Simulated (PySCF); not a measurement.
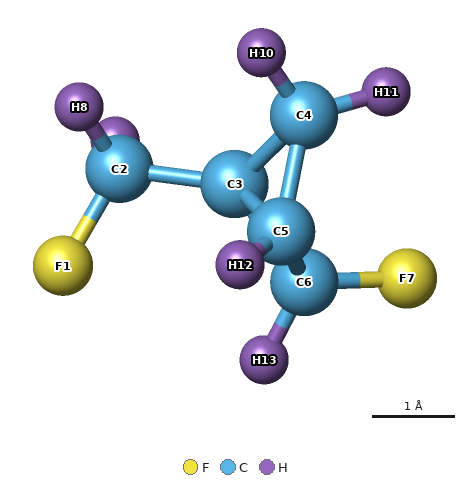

**Figure 1.** The structure (ball-and-stick view, seen at a tilt; atoms are numbered from 1 in the order of the input). Bond lengths as drawn: C–C 1.47 to 1.50 Å, C–F 1.37 Å and C–H 1.09 to 1.10 Å.

**C5H6F2: one change and its effect**

System: C5H6F2.
Method of run 1: GIAO PBE0/6-31G NMR shielding, non-relativistic, gas phase (PySCF 2.14.0).

The geometry comes from this level: PBE0-D3(BJ)/def2-SVP. Text and figures count atoms from 1; the logs count them from 0 in places.

### Input file, run 1
```
{"job": {"kind": "nmr", "xc": "PBE0", "basis": "6-31G", "pop": true}, "charge": 0, "multiplicity": 1}
F      2.032503     1.170226    -0.863303
C      1.524282     0.221302    -0.008662
C      0.152833    -0.165782    -0.427333
C     -1.090306    -0.341054     0.384309
C     -1.059731     0.667208    -0.716177
C     -0.459034    -0.173857    -1.766651
F     -1.114816    -1.273680    -2.240661
H      1.500799     0.635860     1.014512
H      2.204777    -0.647298    -0.015102
H     -1.062039     0.051917     1.407605
H     -1.680003    -1.256516     0.264219
H     -1.197507     1.747530    -0.671495
H      0.093875     0.327578    -2.568597
```

The first line tells a small driver script what to run in PySCF; the rest is the geometry in Å.

Command:
```bash
OMP_NUM_THREADS=1 python <driver script> task.json out
```

Hardware: 1 CPU thread, shared host.

### Output (run 1)
```
coarse grid: 11328 points
cycle   1  E = -393.1625326333  dE =  1.341e+00  |g| = 6.343e-01  |ddm| = 3.648e+00
cycle   2  E = -393.0999146474  dE =  6.262e-02  |g| = 9.191e-01  |ddm| = 1.640e+00
cycle   3  E = -393.2377450291  dE = -1.378e-01  |g| = 5.255e-02  |ddm| = 9.515e-01
cycle   4  E = -393.2382942560  dE = -5.492e-04  |g| = 2.826e-02  |ddm| = 1.078e-01
cycle   5  E = -393.2384935816  dE = -1.993e-04  |g| = 4.957e-03  |ddm| = 4.251e-02
cycle   6  E = -393.2384995585  dE = -5.977e-06  |g| = 1.399e-03  |ddm| = 7.529e-03
final grid: 111480 points
cycle   7  E = -393.2080073645  dE = -1.700e-05  |g| = 8.404e-03  |ddm| = 2.171e-02
cycle   8  E = -393.2079942987  dE =  1.307e-05  |g| = 1.199e-02  |ddm| = 2.287e-02
cycle   9  E = -393.2080229567  dE = -2.866e-05  |g| = 9.053e-04  |ddm| = 1.328e-02
cycle  10  E = -393.2080231463  dE = -1.896e-07  |g| = 9.008e-05  |ddm| = 1.044e-03
cycle  11  E = -393.2080231471  dE = -8.180e-10  |g| = 7.598e-05  |ddm| = 2.177e-04
cycle  12  E = -393.2080231485  dE = -1.421e-09  |g| = 6.788e-06  |ddm| = 9.552e-05
cycle  13  E = -393.2080231485  dE = -6.139e-12  |g| = 3.280e-06  |ddm| = 1.303e-05
converged SCF energy = -393.2080231485

GIAO shielding tensors (ppm)
atom      isotropic    diamagn.    paramagn.     s11        s22        s33       span
  0 F      427.294     470.083     -42.789    394.741    419.799    467.343     72.603
  1 C      123.314     241.159    -117.845     90.332    107.344    172.266     81.934
  2 C      177.647     247.447     -69.800    140.664    182.337    209.939     69.275
  3 C      170.963     252.792     -81.829    151.106    177.103    184.681     33.575
  4 C      182.390     262.731     -80.341    151.832    184.722    210.615     58.783
  5 C      116.074     253.225    -137.151     83.756     99.850    164.615     80.860
  6 F      420.450     469.189     -48.739    384.726    425.225    451.398     66.672
  7 H       28.473      28.429       0.044     23.603     28.842     32.974      9.371
  8 H       27.331      27.726      -0.395     22.778     27.188     32.027      9.249
  9 H       30.980      30.712       0.268     26.452     27.245     39.243     12.791
 10 H       29.880      29.442       0.437     23.208     28.337     38.094     14.887
 11 H       30.546      31.774      -1.228     26.165     27.105     38.369     12.205
 12 H       27.501      30.342      -2.841     22.448     27.776     32.279      9.831
```

Run 2 used a changed input.

### The two runs side by side

| quantity | run 1 | run 2 |
| --- | --- | --- |
| outcome | converged | converged |
| total energy (hartree) | −393.208023 | −388.099852 |
| HOMO (eV) | −7.75 | −5.03 |
| LUMO (eV) | 1.98 | 5.38 |
| dipole moment (D) | 2.39 | 1.28 |
| shielding of F1 (ppm) | 427.3 | 453.3 |
| shielding of C2 (ppm) | 123.3 | 177.4 |
| shielding of C3 (ppm) | 177.6 | 221.6 |
| shielding of C4 (ppm) | 171.0 | 204.0 |
| shielding of C5 (ppm) | 182.4 | 220.3 |
| shielding of C6 (ppm) | 116.1 | 169.9 |
| shielding of F7 (ppm) | 420.4 | 442.8 |
| SCF iterations | 13 | 12 |
| basis functions | 75 | 41 |
| wall time (shared host) | 6 s | 3.1 s |

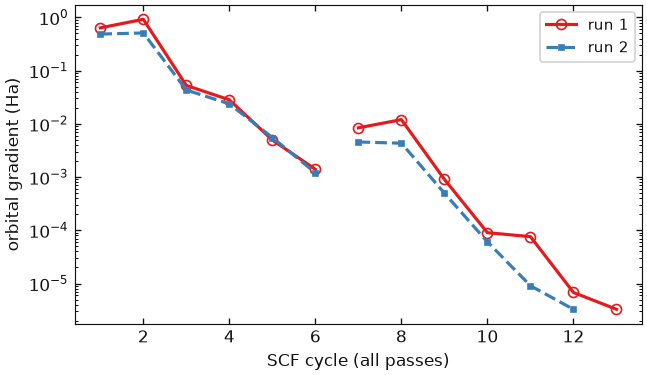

**Figure 2.** Convergence of the two runs: orbital gradient against the SCF cycle. A break in a curve parts two SCF passes (coarse and final grid). Run 1 takes 13 cycles in all, and run 2 takes 12.

Which change of the input explains these differences?

The change (lines with − go, lines with + come):
```diff
-"basis": "6-31G"
+"basis": "STO-3G"
```

The total energy of run 2 is 3205.4 kcal/mol higher, which measures the change of settings and not a stability. The HOMO goes from −7.75 to −5.03 eV. The LUMO goes from 1.98 to 5.38 eV. The dipole moment goes from 2.39 to 1.28 D. Of all shieldings, the largest change is that of C2, by +54.1 ppm. The SCF takes 12 iterations against 13. The basis functions go from 75 to 41.

### Output (run 2)
```
coarse grid: 11328 points
cycle   1  E = -388.0458595204  dE =  1.380e+00  |g| = 4.850e-01  |ddm| = 4.749e+00
cycle   2  E = -388.0602117208  dE = -1.435e-02  |g| = 5.096e-01  |ddm| = 1.454e+00
cycle   3  E = -388.1390933015  dE = -7.888e-02  |g| = 4.319e-02  |ddm| = 7.054e-01
cycle   4  E = -388.1395489946  dE = -4.557e-04  |g| = 2.369e-02  |ddm| = 8.992e-02
cycle   5  E = -388.1397091925  dE = -1.602e-04  |g| = 5.519e-03  |ddm| = 3.587e-02
cycle   6  E = -388.1397184583  dE = -9.266e-06  |g| = 1.202e-03  |ddm| = 8.599e-03
final grid: 111480 points
cycle   7  E = -388.0998455951  dE = -8.389e-06  |g| = 4.564e-03  |ddm| = 1.423e-02
cycle   8  E = -388.0998463772  dE = -7.822e-07  |g| = 4.320e-03  |ddm| = 1.172e-02
cycle   9  E = -388.0998521171  dE = -5.740e-06  |g| = 4.981e-04  |ddm| = 5.877e-03
cycle  10  E = -388.0998521913  dE = -7.415e-08  |g| = 6.059e-05  |ddm| = 6.984e-04
cycle  11  E = -388.0998521925  dE = -1.248e-09  |g| = 9.083e-06  |ddm| = 1.044e-04
cycle  12  E = -388.0998521926  dE = -2.649e-11  |g| = 3.274e-06  |ddm| = 1.779e-05
converged SCF energy = -388.0998521926

GIAO shielding tensors (ppm)
atom      isotropic    diamagn.    paramagn.     s11        s22        s33       span
  0 F      453.327     452.992       0.335    408.357    472.493    479.131     70.774
  1 C      177.388     248.319     -70.932    149.600    165.904    216.660     67.060
  2 C      221.596     253.314     -31.718    190.085    227.630    247.072     56.987
  3 C      203.998     252.649     -48.651    190.402    208.671    212.922     22.520
  4 C      220.287     261.281     -40.993    192.245    229.893    238.723     46.478
  5 C      169.886     257.198     -87.312    137.517    158.722    213.419     75.902
  6 F      442.845     453.108     -10.263    385.191    465.269    478.075     92.885
  7 H       30.644      31.263      -0.619     25.119     29.348     37.465     12.346
  8 H       30.102      29.451       0.651     25.508     27.751     37.048     11.540
  9 H       31.236      32.333      -1.097     25.842     27.331     40.534     14.692
 10 H       31.131      31.469      -0.338     24.429     28.971     39.992     15.562
 11 H       31.570      32.133      -0.563     26.499     27.360     40.850     14.351
 12 H       29.648      30.442      -0.795     24.261     28.153     36.529     12.269
```

Hardware used for the timed runs behind this: one thread of Arm Neoverse V2. The machines were shared with other jobs.
